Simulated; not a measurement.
AlGeH5OF2: molecular dynamics (part 1 of 3)

AlGeH5OF2, computed with RKS BHLYP/def2-SVP.

It belongs to a series of runs on one base structure; here: dynamics from the highest image of the converged band. Figures and captions count atoms from 1; the log counts them from 0 in places.

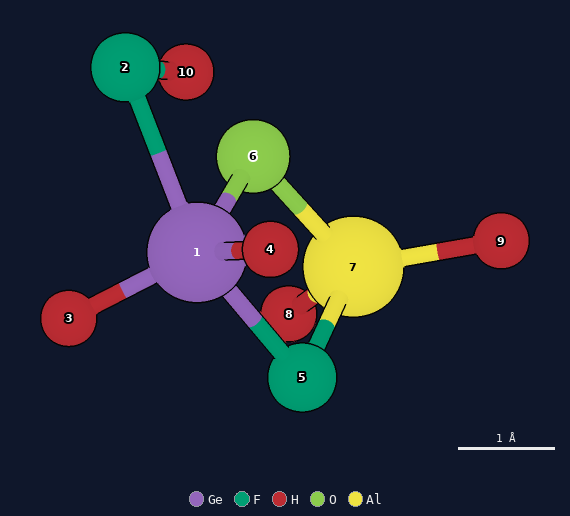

The starting structure (ball-and-stick view, seen at a tilt; atoms are numbered from 1 in the order of the input). Sticks mark near contacts. Bond lengths as drawn: Al–F 1.87 Å, Al–H 1.57 Å, Al–O 1.83 Å, F–Ge 1.95 to 2.07 Å, F–H 1.10 Å, Ge–H 1.51 Å and Ge–O 1.78 Å.

The input:
```yaml
crystal:
  periodic: [false, false, false]
  atoms:
    - { symbol: Ge, position_ang: [-0.346076, 0.070721, 0.04469] }
    - { symbol: F, position_ang: [-0.09306, 0.517449, 2.051673] }
    - { symbol: H, position_ang: [0.808119, -0.897838, -0.057361] }
    - { symbol: H, position_ang: [-0.255327, 1.494182, -0.451486] }
    - { symbol: F, position_ang: [-1.460636, -0.655828, -1.375034] }
    - { symbol: O, position_ang: [-1.780304, -0.41445, 0.986579] }
    - { symbol: Al, position_ang: [-2.89864, -1.125664, -0.2701] }
    - { symbol: H, position_ang: [-2.977327, -2.694403, -0.220815] }
    - { symbol: H, position_ang: [-4.113456, -0.195222, -0.627362] }
    - { symbol: H, position_ang: [-1.083093, 0.056754, 1.938316] }
basis:
  gaussian: { orbitals: def2-SVP }
hamiltonian:
  xc: { name: BHLYP }
md:
  timestep: 0.5
  n_steps: 200
  ensemble: nve
  temperature: 300.0
  initial_velocities: maxwell_boltzmann
  seed: 5495
```

Launch command:
```bash
dft run input.yaml --threads 4 --pin off --max-ram 5120MiB --backend cpu --events-out ev --progress --plain --runs-dir out
```

What the program printed:
```
Engine: dft, aarch64-unknown-linux-gnu
Functional definition: BHLYP
  parameter a = 0.5
  exchange = (1 - a)*b88_x + a*exact_x
  correlation = lyp_c
1197 factors; integrals over basis functions are off by at most 5.9e-4 eV
mean field evaluation 1: about -70657.0133 eV, gradient 5.4e1 eV
mean field evaluation 2: about -70654.9934 eV, gradient 6.4e1 eV
mean field evaluation 4: about -70661.7365 eV, gradient 2.8e0 eV
mean field evaluation 8: about -70661.7829 eV, gradient 6.8e-2 eV
mean field evaluation 16: about -70661.7829 eV, gradient 1.3e-5 eV
mean field -70661.78292247 eV, -2596.7726261242 hartree, gradient 1.3e-5 eV, S^2 0.000000; 0 other end points of the search recorded, 0 dependent functions left out
the calculation of the forces begins
reference -70661.78310611 eV, -2596.7726328727 hartree; 38, 38 occupied and 79, 79 virtual orbitals, 1197 factors
md step     0: t =     0.00 fs  T =   300.0 K  F+E_penalty+E_count = -70661.78292247 eV  E_kin = 0.310224 eV  conserved = -70661.47269848 eV  (27 SCF iters)
these checks for a lower state are left out or cut short: starts, cluster_reference, orbital_swaps, neighbouring_geometries, increment
1197 factors; integrals over basis functions are off by at most 5.8e-4 eV
mean field -70661.77905346 eV, -2596.7724839405 hartree, gradient 1.5e-5 eV, S^2 0.000000; 0 other end points of the search recorded, 0 dependent functions left out
the calculation of the forces begins
reference -70661.77923731 eV, -2596.7724906971 hartree; 38, 38 occupied and 79, 79 virtual orbitals, 1197 factors
md step     1: t =     0.50 fs  T =   296.3 K  F+E_penalty+E_count = -70661.77905346 eV  E_kin = 0.306402 eV  conserved = -70661.47265156 eV  (33 SCF iters)
[... from here on the SCF iterations and repeated set-up lines of each step are left out, up to the last step ...]
md step     2: t =     1.00 fs  T =   286.4 K  F+E_penalty+E_count = -70661.76872402 eV  E_kin = 0.296166 eV  conserved = -70661.47255821 eV  (34 SCF iters)
md step     3: t =     1.50 fs  T =   271.6 K  F+E_penalty+E_count = -70661.75334585 eV  E_kin = 0.280907 eV  conserved = -70661.47243872 eV  (34 SCF iters)
md step     4: t =     2.00 fs  T =   253.8 K  F+E_penalty+E_count = -70661.73476808 eV  E_kin = 0.262456 eV  conserved = -70661.47231242 eV  (34 SCF iters)
md step     5: t =     2.50 fs  T =   234.8 K  F+E_penalty+E_count = -70661.71496958 eV  E_kin = 0.242774 eV  conserved = -70661.47219601 eV  (34 SCF iters)
md step     6: t =     3.00 fs  T =   216.3 K  F+E_penalty+E_count = -70661.69578852 eV  E_kin = 0.223686 eV  conserved = -70661.47210239 eV  (25 SCF iters)
md step     7: t =     3.50 fs  T =   199.9 K  F+E_penalty+E_count = -70661.67871201 eV  E_kin = 0.206672 eV  conserved = -70661.47204030 eV  (25 SCF iters)
md step     8: t =     4.00 fs  T =   186.4 K  F+E_penalty+E_count = -70661.66473220 eV  E_kin = 0.192718 eV  conserved = -70661.47201420 eV  (25 SCF iters)
md step     9: t =     4.50 fs  T =   176.2 K  F+E_penalty+E_count = -70661.65426847 eV  E_kin = 0.182243 eV  conserved = -70661.47202506 eV  (24 SCF iters)
md step    10: t =     5.00 fs  T =   169.3 K  F+E_penalty+E_count = -70661.64715072 eV  E_kin = 0.175080 eV  conserved = -70661.47207055 eV  (25 SCF iters)
md step    11: t =     5.50 fs  T =   164.9 K  F+E_penalty+E_count = -70661.64266049 eV  E_kin = 0.170515 eV  conserved = -70661.47214500 eV  (25 SCF iters)
md step    12: t =     6.00 fs  T =   161.9 K  F+E_penalty+E_count = -70661.63962836 eV  E_kin = 0.167390 eV  conserved = -70661.47223845 eV  (25 SCF iters)
md step    13: t =     6.50 fs  T =   158.8 K  F+E_penalty+E_count = -70661.63659145 eV  E_kin = 0.164253 eV  conserved = -70661.47233833 eV  (25 SCF iters)
md step    14: t =     7.00 fs  T =   154.3 K  F+E_penalty+E_count = -70661.63200637 eV  E_kin = 0.159578 eV  conserved = -70661.47242877 eV  (33 SCF iters)
md step    15: t =     7.50 fs  T =   147.0 K  F+E_penalty+E_count = -70661.62451286 eV  E_kin = 0.152023 eV  conserved = -70661.47248996 eV  (33 SCF iters)
md step    16: t =     8.00 fs  T =   136.1 K  F+E_penalty+E_count = -70661.61323318 eV  E_kin = 0.140729 eV  conserved = -70661.47250406 eV  (34 SCF iters)
md step    17: t =     8.50 fs  T =   121.5 K  F+E_penalty+E_count = -70661.59805186 eV  E_kin = 0.125594 eV  conserved = -70661.47245777 eV  (34 SCF iters)
md step    18: t =     9.00 fs  T =   103.9 K  F+E_penalty+E_count = -70661.57980988 eV  E_kin = 0.107461 eV  conserved = -70661.47234880 eV  (28 SCF iters)
md step    19: t =     9.50 fs  T =    85.2 K  F+E_penalty+E_count = -70661.56032066 eV  E_kin = 0.088129 eV  conserved = -70661.47219146 eV  (26 SCF iters)
md step    20: t =    10.00 fs  T =    67.8 K  F+E_penalty+E_count = -70661.54213181 eV  E_kin = 0.070115 eV  conserved = -70661.47201641 eV  (26 SCF iters)
md step    21: t =    10.50 fs  T =    54.3 K  F+E_penalty+E_count = -70661.52802938 eV  E_kin = 0.056163 eV  conserved = -70661.47186672 eV  (25 SCF iters)
md step    22: t =    11.00 fs  T =    47.0 K  F+E_penalty+E_count = -70661.52037427 eV  E_kin = 0.048591 eV  conserved = -70661.47178337 eV  (25 SCF iters)
md step    23: t =    11.50 fs  T =    47.1 K  F+E_penalty+E_count = -70661.52047393 eV  E_kin = 0.048683 eV  conserved = -70661.47179077 eV  (24 SCF iters)
md step    24: t =    12.00 fs  T =    54.5 K  F+E_penalty+E_count = -70661.52821167 eV  E_kin = 0.056325 eV  conserved = -70661.47188669 eV  (25 SCF iters)
md step    25: t =    12.50 fs  T =    67.7 K  F+E_penalty+E_count = -70661.54208022 eV  E_kin = 0.070037 eV  conserved = -70661.47204349 eV  (26 SCF iters)
md step    26: t =    13.00 fs  T =    84.5 K  F+E_penalty+E_count = -70661.55960421 eV  E_kin = 0.087385 eV  conserved = -70661.47221953 eV  (33 SCF iters)
md step    27: t =    13.50 fs  T =   102.1 K  F+E_penalty+E_count = -70661.57798354 eV  E_kin = 0.105611 eV  conserved = -70661.47237248 eV  (33 SCF iters)
md step    28: t =    14.00 fs  T =   118.2 K  F+E_penalty+E_count = -70661.59473827 eV  E_kin = 0.122263 eV  conserved = -70661.47247522 eV  (33 SCF iters)
md step    29: t =    14.50 fs  T =   131.2 K  F+E_penalty+E_count = -70661.60815957 eV  E_kin = 0.135643 eV  conserved = -70661.47251611 eV  (33 SCF iters)
md step    30: t =    15.00 fs  T =   140.2 K  F+E_penalty+E_count = -70661.61750656 eV  E_kin = 0.145007 eV  conserved = -70661.47249961 eV  (33 SCF iters)
md step    31: t =    15.50 fs  T =   145.6 K  F+E_penalty+E_count = -70661.62296089 eV  E_kin = 0.150523 eV  conserved = -70661.47243794 eV  (33 SCF iters)
md step    32: t =    16.00 fs  T =   148.0 K  F+E_penalty+E_count = -70661.62543169 eV  E_kin = 0.153083 eV  conserved = -70661.47234883 eV  (33 SCF iters)
md step    33: t =    16.50 fs  T =   149.0 K  F+E_penalty+E_count = -70661.62628651 eV  E_kin = 0.154037 eV  conserved = -70661.47224999 eV  (33 SCF iters)
md step    34: t =    17.00 fs  T =   149.8 K  F+E_penalty+E_count = -70661.62707956 eV  E_kin = 0.154924 eV  conserved = -70661.47215594 eV  (33 SCF iters)
md step    35: t =    17.50 fs  T =   152.1 K  F+E_penalty+E_count = -70661.62931416 eV  E_kin = 0.157236 eV  conserved = -70661.47207787 eV  (34 SCF iters)
md step    36: t =    18.00 fs  T =   156.9 K  F+E_penalty+E_count = -70661.63425133 eV  E_kin = 0.162226 eV  conserved = -70661.47202483 eV  (32 SCF iters)
md step    37: t =    18.50 fs  T =   165.1 K  F+E_penalty+E_count = -70661.64276207 eV  E_kin = 0.170759 eV  conserved = -70661.47200312 eV  (28 SCF iters)
md step    38: t =    19.00 fs  T =   177.2 K  F+E_penalty+E_count = -70661.65522361 eV  E_kin = 0.183207 eV  conserved = -70661.47201660 eV  (32 SCF iters)
md step    39: t =    19.50 fs  T =   192.8 K  F+E_penalty+E_count = -70661.67145897 eV  E_kin = 0.199392 eV  conserved = -70661.47206695 eV  (32 SCF iters)
md step    40: t =    20.00 fs  T =   211.4 K  F+E_penalty+E_count = -70661.69072236 eV  E_kin = 0.218572 eV  conserved = -70661.47215043 eV  (32 SCF iters)
md step    41: t =    20.50 fs  T =   231.6 K  F+E_penalty+E_count = -70661.71175157 eV  E_kin = 0.239491 eV  conserved = -70661.47226027 eV  (32 SCF iters)
md step    42: t =    21.00 fs  T =   251.9 K  F+E_penalty+E_count = -70661.73289015 eV  E_kin = 0.260507 eV  conserved = -70661.47238324 eV  (32 SCF iters)
md step    43: t =    21.50 fs  T =   270.6 K  F+E_penalty+E_count = -70661.75230068 eV  E_kin = 0.279799 eV  conserved = -70661.47250128 eV  (32 SCF iters)
md step    44: t =    22.00 fs  T =   285.9 K  F+E_penalty+E_count = -70661.76825850 eV  E_kin = 0.295668 eV  conserved = -70661.47259061 eV  (32 SCF iters)
md step    45: t =    22.50 fs  T =   296.8 K  F+E_penalty+E_count = -70661.77950709 eV  E_kin = 0.306878 eV  conserved = -70661.47262872 eV  (32 SCF iters)
md step    46: t =    23.00 fs  T =   302.7 K  F+E_penalty+E_count = -70661.78559866 eV  E_kin = 0.313000 eV  conserved = -70661.47259895 eV  (32 SCF iters)
md step    47: t =    23.50 fs  T =   304.3 K  F+E_penalty+E_count = -70661.78712595 eV  E_kin = 0.314625 eV  conserved = -70661.47250075 eV  (32 SCF iters)
md step    48: t =    24.00 fs  T =   303.0 K  F+E_penalty+E_count = -70661.78572071 eV  E_kin = 0.313368 eV  conserved = -70661.47235291 eV  (32 SCF iters)
md step    49: t =    24.50 fs  T =   301.3 K  F+E_penalty+E_count = -70661.78375197 eV  E_kin = 0.311560 eV  conserved = -70661.47219192 eV  (32 SCF iters)
md step    50: t =    25.00 fs  T =   301.4 K  F+E_penalty+E_count = -70661.78375535 eV  E_kin = 0.311693 eV  conserved = -70661.47206262 eV  (32 SCF iters)
md step    51: t =    25.50 fs  T =   305.3 K  F+E_penalty+E_count = -70661.78775336 eV  E_kin = 0.315753 eV  conserved = -70661.47200075 eV  (32 SCF iters)
md step    52: t =    26.00 fs  T =   314.0 K  F+E_penalty+E_count = -70661.79671884 eV  E_kin = 0.324700 eV  conserved = -70661.47201917 eV  (32 SCF iters)
md step    53: t =    26.50 fs  T =   327.1 K  F+E_penalty+E_count = -70661.81039407 eV  E_kin = 0.338292 eV  conserved = -70661.47210164 eV  (33 SCF iters)
md step    54: t =    27.00 fs  T =   343.6 K  F+E_penalty+E_count = -70661.82753615 eV  E_kin = 0.355324 eV  conserved = -70661.47221210 eV  (33 SCF iters)
md step    55: t =    27.50 fs  T =   361.8 K  F+E_penalty+E_count = -70661.84646114 eV  E_kin = 0.374150 eV  conserved = -70661.47231099 eV  (27 SCF iters)
md step    56: t =    28.00 fs  T =   380.3 K  F+E_penalty+E_count = -70661.86564237 eV  E_kin = 0.393273 eV  conserved = -70661.47236982 eV  (33 SCF iters)
md step    57: t =    28.50 fs  T =   398.2 K  F+E_penalty+E_count = -70661.88413375 eV  E_kin = 0.411751 eV  conserved = -70661.47238237 eV  (33 SCF iters)
md step    58: t =    29.00 fs  T =   415.2 K  F+E_penalty+E_count = -70661.90168554 eV  E_kin = 0.429326 eV  conserved = -70661.47235915 eV  (33 SCF iters)
md step    59: t =    29.50 fs  T =   431.6 K  F+E_penalty+E_count = -70661.91858979 eV  E_kin = 0.446269 eV  conserved = -70661.47232041 eV  (33 SCF iters)
md step    60: t =    30.00 fs  T =   447.8 K  F+E_penalty+E_count = -70661.93538038 eV  E_kin = 0.463096 eV  conserved = -70661.47228455 eV  (33 SCF iters)
md step    61: t =    30.50 fs  T =   464.5 K  F+E_penalty+E_count = -70661.95256383 eV  E_kin = 0.480305 eV  conserved = -70661.47225922 eV  (33 SCF iters)
md step    62: t =    31.00 fs  T =   481.9 K  F+E_penalty+E_count = -70661.97052133 eV  E_kin = 0.498285 eV  conserved = -70661.47223593 eV  (33 SCF iters)
md step    63: t =    31.50 fs  T =   500.4 K  F+E_penalty+E_count = -70661.98963876 eV  E_kin = 0.517442 eV  conserved = -70661.47219657 eV  (33 SCF iters)
md step    64: t =    32.00 fs  T =   520.7 K  F+E_penalty+E_count = -70662.01057423 eV  E_kin = 0.538447 eV  conserved = -70661.47212727 eV  (33 SCF iters)
md step    65: t =    32.50 fs  T =   543.9 K  F+E_penalty+E_count = -70662.03444774 eV  E_kin = 0.562413 eV  conserved = -70661.47203522 eV  (33 SCF iters)
md step    66: t =    33.00 fs  T =   571.3 K  F+E_penalty+E_count = -70662.06270501 eV  E_kin = 0.590749 eV  conserved = -70661.47195587 eV  (33 SCF iters)
md step    67: t =    33.50 fs  T =   604.0 K  F+E_penalty+E_count = -70662.09656637 eV  E_kin = 0.624628 eV  conserved = -70661.47193832 eV  (33 SCF iters)
md step    68: t =    34.00 fs  T =   642.4 K  F+E_penalty+E_count = -70662.13629119 eV  E_kin = 0.664279 eV  conserved = -70661.47201262 eV  (33 SCF iters)
md step    69: t =    34.50 fs  T =   685.2 K  F+E_penalty+E_count = -70662.18073038 eV  E_kin = 0.708563 eV  conserved = -70661.47216688 eV  (33 SCF iters)
md step    70: t =    35.00 fs  T =   730.3 K  F+E_penalty+E_count = -70662.22751646 eV  E_kin = 0.755165 eV  conserved = -70661.47235110 eV  (33 SCF iters)
md step    71: t =    35.50 fs  T =   774.9 K  F+E_penalty+E_count = -70662.27382387 eV  E_kin = 0.801316 eV  conserved = -70661.47250833 eV  (33 SCF iters)
md step    72: t =    36.00 fs  T =   816.8 K  F+E_penalty+E_count = -70662.31725555 eV  E_kin = 0.844654 eV  conserved = -70661.47260133 eV  (28 SCF iters)
md step    73: t =    36.50 fs  T =   854.7 K  F+E_penalty+E_count = -70662.35642434 eV  E_kin = 0.883800 eV  conserved = -70661.47262469 eV  (33 SCF iters)
md step    74: t =    37.00 fs  T =   888.2 K  F+E_penalty+E_count = -70662.39105912 eV  E_kin = 0.918466 eV  conserved = -70661.47259361 eV  (33 SCF iters)
md step    75: t =    37.50 fs  T =   917.9 K  F+E_penalty+E_count = -70662.42176113 eV  E_kin = 0.949229 eV  conserved = -70661.47253253 eV  (33 SCF iters)
md step    76: t =    38.00 fs  T =   944.9 K  F+E_penalty+E_count = -70662.44961039 eV  E_kin = 0.977146 eV  conserved = -70661.47246489 eV  (33 SCF iters)
md step    77: t =    38.50 fs  T =   970.3 K  F+E_penalty+E_count = -70662.47578231 eV  E_kin = 1.003373 eV  conserved = -70661.47240911 eV  (32 SCF iters)
md step    78: t =    39.00 fs  T =   995.0 K  F+E_penalty+E_count = -70662.50125041 eV  E_kin = 1.028875 eV  conserved = -70661.47237507 eV  (31 SCF iters)
md step    79: t =    39.50 fs  T =  1019.5 K  F+E_penalty+E_count = -70662.52662195 eV  E_kin = 1.054257 eV  conserved = -70661.47236523 eV  (32 SCF iters)
md step    80: t =    40.00 fs  T =  1044.2 K  F+E_penalty+E_count = -70662.55212047 eV  E_kin = 1.079747 eV  conserved = -70661.47237358 eV  (32 SCF iters)
md step    81: t =    40.50 fs  T =  1068.9 K  F+E_penalty+E_count = -70662.57769110 eV  E_kin = 1.105299 eV  conserved = -70661.47239251 eV  (32 SCF iters)
md step    82: t =    41.00 fs  T =  1093.4 K  F+E_penalty+E_count = -70662.60309984 eV  E_kin = 1.130673 eV  conserved = -70661.47242652 eV  (32 SCF iters)
md step    83: t =    41.50 fs  T =  1117.3 K  F+E_penalty+E_count = -70662.62784773 eV  E_kin = 1.155354 eV  conserved = -70661.47249406 eV  (32 SCF iters)
md step    84: t =    42.00 fs  T =  1139.4 K  F+E_penalty+E_count = -70662.65087894 eV  E_kin = 1.178268 eV  conserved = -70661.47261130 eV  (32 SCF iters)
md step    85: t =    42.50 fs  T =  1158.1 K  F+E_penalty+E_count = -70662.67034317 eV  E_kin = 1.197576 eV  conserved = -70661.47276732 eV  (32 SCF iters)
md step    86: t =    43.00 fs  T =  1171.0 K  F+E_penalty+E_count = -70662.68379165 eV  E_kin = 1.210878 eV  conserved = -70661.47291357 eV  (32 SCF iters)
md step    87: t =    43.50 fs  T =  1175.9 K  F+E_penalty+E_count = -70662.68892519 eV  E_kin = 1.215935 eV  conserved = -70661.47298975 eV  (31 SCF iters)
md step    88: t =    44.00 fs  T =  1171.6 K  F+E_penalty+E_count = -70662.68452893 eV  E_kin = 1.211570 eV  conserved = -70661.47295845 eV  (32 SCF iters)
md step    89: t =    44.50 fs  T =  1158.7 K  F+E_penalty+E_count = -70662.67105258 eV  E_kin = 1.198224 eV  conserved = -70661.47282824 eV  (32 SCF iters)
md step    90: t =    45.00 fs  T =  1139.1 K  F+E_penalty+E_count = -70662.65051297 eV  E_kin = 1.177871 eV  conserved = -70661.47264226 eV  (25 SCF iters)
md step    91: t =    45.50 fs  T =  1115.4 K  F+E_penalty+E_count = -70662.62583094 eV  E_kin = 1.153373 eV  conserved = -70661.47245825 eV  (32 SCF iters)
md step    92: t =    46.00 fs  T =  1090.5 K  F+E_penalty+E_count = -70662.59993835 eV  E_kin = 1.127615 eV  conserved = -70661.47232371 eV  (31 SCF iters)
md step    93: t =    46.50 fs  T =  1066.4 K  F+E_penalty+E_count = -70662.57501964 eV  E_kin = 1.102757 eV  conserved = -70661.47226247 eV  (32 SCF iters)
md step    94: t =    47.00 fs  T =  1044.3 K  F+E_penalty+E_count = -70662.55211603 eV  E_kin = 1.079845 eV  conserved = -70661.47227118 eV  (32 SCF iters)
md step    95: t =    47.50 fs  T =  1024.0 K  F+E_penalty+E_count = -70662.53117337 eV  E_kin = 1.058852 eV  conserved = -70661.47232131 eV  (32 SCF iters)
md step    96: t =    48.00 fs  T =  1004.9 K  F+E_penalty+E_count = -70662.51148875 eV  E_kin = 1.039118 eV  conserved = -70661.47237036 eV  (32 SCF iters)
md step    97: t =    48.50 fs  T =   986.4 K  F+E_penalty+E_count = -70662.49237074 eV  E_kin = 1.019990 eV  conserved = -70661.47238084 eV  (32 SCF iters)
md step    98: t =    49.00 fs  T =   968.4 K  F+E_penalty+E_count = -70662.47370656 eV  E_kin = 1.001362 eV  conserved = -70661.47234407 eV  (31 SCF iters)
md step    99: t =    49.50 fs  T =   951.4 K  F+E_penalty+E_count = -70662.45609426 eV  E_kin = 0.983806 eV  conserved = -70661.47228784 eV  (32 SCF iters)
md step   100: t =    50.00 fs  T =   936.2 K  F+E_penalty+E_count = -70662.44040977 eV  E_kin = 0.968148 eV  conserved = -70661.47226198 eV  (32 SCF iters)
md step   101: t =    50.50 fs  T =   923.3 K  F+E_penalty+E_count = -70662.42706631 eV  E_kin = 0.954769 eV  conserved = -70661.47229757 eV  (32 SCF iters)
md step   102: t =    51.00 fs  T =   912.1 K  F+E_penalty+E_count = -70662.41555840 eV  E_kin = 0.943182 eV  conserved = -70661.47237647 eV  (31 SCF iters)
md step   103: t =    51.50 fs  T =   901.6 K  F+E_penalty+E_count = -70662.40474391 eV  E_kin = 0.932305 eV  conserved = -70661.47243857 eV  (32 SCF iters)
md step   104: t =    52.00 fs  T =   891.0 K  F+E_penalty+E_count = -70662.39375562 eV  E_kin = 0.921334 eV  conserved = -70661.47242119 eV  (32 SCF iters)
md step   105: t =    52.50 fs  T =   880.6 K  F+E_penalty+E_count = -70662.38293839 eV  E_kin = 0.910636 eV  conserved = -70661.47230191 eV  (32 SCF iters)
```

The BHLYP/def2-SVP dynamics run behind this (10 atoms in its input) took 6.5 min of wall time on 4 threads of Arm Neoverse V2, with a peak memory of 0.3 GiB. The host was shared, and the program was a development build.
